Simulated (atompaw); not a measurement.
# Run report: Pm, pseudopotential generation

- system: promethium (Pm, Z = 61), core [Xe], reference valence 4f5 5d0 6s2 6p0, valence charge 7.
- method: PAW (atompaw) potential, PBE, scalar-relativistic, made with atompaw 4.2.0.5

### Summary

- outcome: generated, with a ghost state
- cutoffs needed: 80 Ry and 140 Ry (the cutoffs, on a coarse ladder, from which the occupation-weighted sum of valence levels, in a spherical-Bessel basis at the reference potential, stays within 10 and 1 mRy of its value at 400 Ry); ghost states and empty shells don't enter this sum
- ghost test: ghost states below the valence levels: s at -57.0 eV, p at -22.6 eV (spherical-Bessel basis up to 400 Ry, 20 bohr box)
- lowest eigenvalue of the overlap operator S in a Bessel basis (separate test): 0.23 (s channel)
- overlap eigenvalues printed by atompaw (projector basis): 0.0211, 0.288, 0.358, 2.42, 25.7, 47.5, 52.3, 1.44e+04
- share of each valence orbital outside the PAW sphere: 6s 83 %, 6p 95 %, 5d 49 %, 4f 2 %
- range over which the phases arctan(r u′/u) at the test radius agree within 0.05 rad (a looser test near the poles than one of phase shifts): s: up to about 4.6 Ry; d: up to about 3.0 Ry; f: up to about 4.8 Ry; p: not judged, the stored energies step over a narrow level
- valence energy, all-electron and PAW: −471.2660 and −471.2660 Ry
- hardware: 1 CPU thread, shared host
- wall time: 19 s

### Remarks

The potential has a bound ghost state, so it can't be used as it stands.

### The input
```
Pm 61
GGA-PBE scalarrelativistic loggrid 2001 logderivrange -2 5 176
6 6 5 4 0 0
6 1 0
5 2 0
4 3 5
0 0 0
c
c
c
c
c
v
c
c
c
c
v
c
c
v
v
3
3.00 2.30 2.00 2.50
y
2.1
n
y
0.2
n
y
1
n
y
0.15
n
custom polynom gramschmidtortho sinc
bessel
3.00
3.00
3.00
3.00
3.00
3.00
1.50
1.50
```

The lines that ask for output files, and the closing END, are left off the end of the input.

Launched with:
```bash
atompaw < Pm.input > Pm.log
```

### Log
```
 Completed calculations for Pm (AE)

 Exchange-correlation type: GGA, Perdew-Burke-Ernzerhof

 Radial integration grid is logarithmic
 r0 =   1.1058793E-04 h =   6.7458638E-03   n =      2001 rmax =   8.0000000E+01

 Scalar relativistic calculation

 AEatom converged in  57 iterations
   nz     =  61.00
   delta  =       1.641289256179E-15

 All Electron Orbital energies:
  n  l      occupancy      energy
  1  0      2.0000000E+00 -3.3092408E+03
  2  0      2.0000000E+00 -5.3803790E+02
  3  0      2.0000000E+00 -1.1732819E+02
  4  0      2.0000000E+00 -2.3328206E+01
  5  0      2.0000000E+00 -3.0776446E+00
  6  0      2.0000000E+00 -2.6037680E-01
  2  1      6.0000000E+00 -4.8045542E+02
  3  1      6.0000000E+00 -9.9250283E+01
  4  1      6.0000000E+00 -1.7397065E+01
  5  1      6.0000000E+00 -1.6664010E+00
  6  1      0.0000000E+00 -8.9681363E-02
  3  2      1.0000000E+01 -7.4484697E+01
  4  2      1.0000000E+01 -9.0226417E+00
  5  2      0.0000000E+00 -1.3255915E-01
  4  3      5.0000000E+00 -1.5829904E-01

 Total energy
   Total                    :   -20041.13176808428398

 ---
 Completed calculations for Pm (SC)

 Exchange-correlation type: GGA, Perdew-Burke-Ernzerhof

 Radial integration grid is logarithmic
 r0 =   1.1058793E-04 h =   6.7458638E-03   n =      2001 rmax =   8.0000000E+01

 Scalar relativistic calculation

 SCatom converged in   4 iterations
   nz     =  61.00
   delta  =       1.742778988872E-15

 Valence Electron Orbital energies:
  n  l      occupancy      energy
   6  0      2.0000000E+00 -2.6037680E-01
   6  1      0.0000000E+00 -8.9681368E-02
   5  2      0.0000000E+00 -1.3255915E-01
   4  3      5.0000000E+00 -1.5829904E-01

 Total energy
   Total                    :   -20041.13176810146251
   Valence                  :     -471.26595440177050

 PAW parameters:
       lmax =            3
         rc =    3.0147036244253580
        irc =         1515
   rc_shape =    2.3017175618007055
    rc_vloc =    2.0111996689564395
    rc_core =    2.5126949783284545
   Vloc: truncated form - Vps(r)=A.sin(qr)/r for r<rc
   Projector type: polynomial pseudization + Gram-Schmidt ortho.
   Sinc^2 compensation charge shape zeroed at   2.3017E+00

 Number of basis functions     8
 No.   n  nodes  l      Energy         Cp coeff         Occ
  1    6    5    0   -0.2603768E+00  0.1000000E+01  0.2000000E+01
  2  999    6    0    0.2100000E+01  0.7122993E+00  0.0000000E+00
  3    6    4    1   -0.8968137E-01  0.1000000E+01  0.0000000E+00
  4  999    5    1    0.2000000E+00  0.7095261E+00  0.0000000E+00
  5    5    2    2   -0.1325591E+00  0.1000000E+01  0.0000000E+00
  6  999    3    2    0.1000000E+01  0.7954407E+00  0.0000000E+00
  7    4    0    3   -0.1582990E+00  0.1000000E+01  0.5000000E+01
  8  999    1    3    0.1500000E+00  0.3313973E-02  0.0000000E+00

 Eigenvalues of overlap operator (in the basis of projectors):
    1        2.10808625E-02
    2        2.87943094E-01
    3        3.57977133E-01
    4        2.41503744E+00
    5        2.57221000E+01
    6        4.75178739E+01
    7        5.23071137E+01
    8        1.44040337E+04

 Orbital leakage outside PAW augmentation regions
   orb  is_core?  %out_of_sphere
   1 0    T           0.00
   2 0    T           0.00
   3 0    T           0.00
   4 0    T           0.00
   5 0    T           0.60
   6 0    F          82.57
   2 1    T           0.00
   3 1    T           0.00
   4 1    T           0.00
   5 1    T           3.17
   6 1    F          95.32
   3 2    T           0.00
   4 2    T           0.00
   5 2    F          48.64
   4 3    F           2.19

 Summary of PAW energies
   Total valence energy     :   -471.26595450589042
   Smooth energy            :     27.86373960420813
   One center               :   -499.12969411009857
   Smooth kinetic           :     23.60581410382690
   Vloc energy              :      1.61848876819922
   Smooth exch-corr         :     -7.26950860391991
   One-center xc            :   -449.97615977946595
```

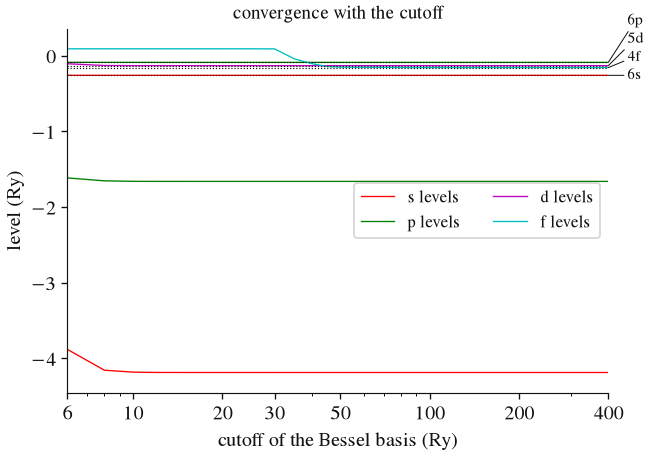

*The pseudo-atom Hamiltonian at the reference potential is diagonalised in spherical Bessel functions (20 bohr box) up to the cutoff. Curves: the lowest levels of each channel that holds a bound state. Dotted lines: the all-electron valence levels.*

- Ghost states: below the valence levels: s at -57.0 eV, p at -22.6 eV. A ghost is a state of the pseudo-atom that lies below a valence level of its channel, or is bound in a channel without one, and matches no all-electron valence level; bound levels above the valence ones can be real empty states. The p ghost lies close to the 5p core level of the all-electron atom (-1.67 Ry), so the potential binds a state that should have stayed in the core. In Ry: s -4.19, p -1.66.
- Onset of the ghost: the lowest s curve lies clearly below the lowest valence level of its channel already at the lowest cutoff, 6 Ry, and ends at -4.19 Ry.
- All-electron valence levels: 6s: -0.26 Ry; 6p: -0.09 Ry; 5d: -0.13 Ry; 4f: -0.16 Ry.

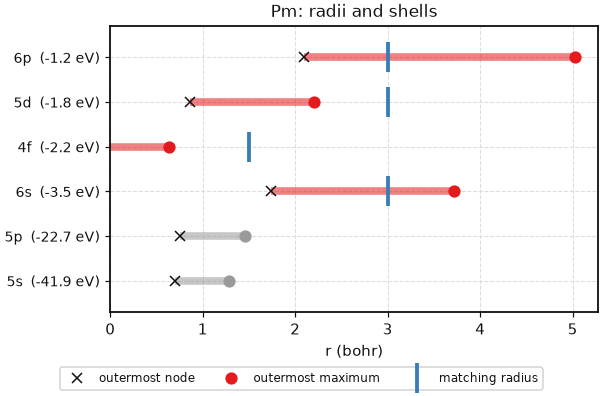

*Outer shells of the all-electron reference atom: each bar runs from the outermost node (or the nucleus) to the outermost maximum of u(r); the tick is the radius chosen for the pseudo-wave. Shells without a tick have no pseudo-wave of their own. Levels, nodes and maxima are from ld1.x, scalar-relativistic.*

- Radii against the shells: 6s: 3.00 bohr, between node and maximum; 4f: 1.50 bohr, outside the maximum; 5d: 3.00 bohr, outside the maximum; 6p: 3.00 bohr, between node and maximum.

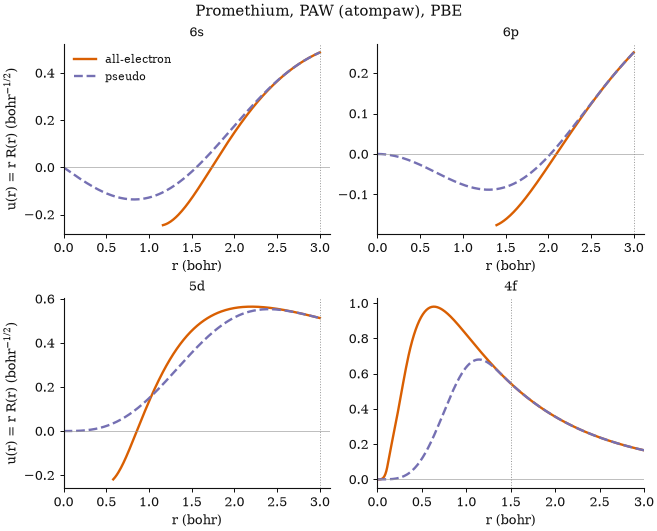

*Partial waves u(r) = r R(r), all-electron (solid) and pseudo (dashed). Dotted lines mark the matching radii. The innermost oscillations of some all-electron curves aren't drawn.*

Pseudo-waves: 6s has a node at about 1.6 bohr; 6p has a node at about 2.0 bohr; 5d has no node; 4f has no node. The node in 6s and 6p is a flaw: the lowest valence state of a channel should be nodeless.
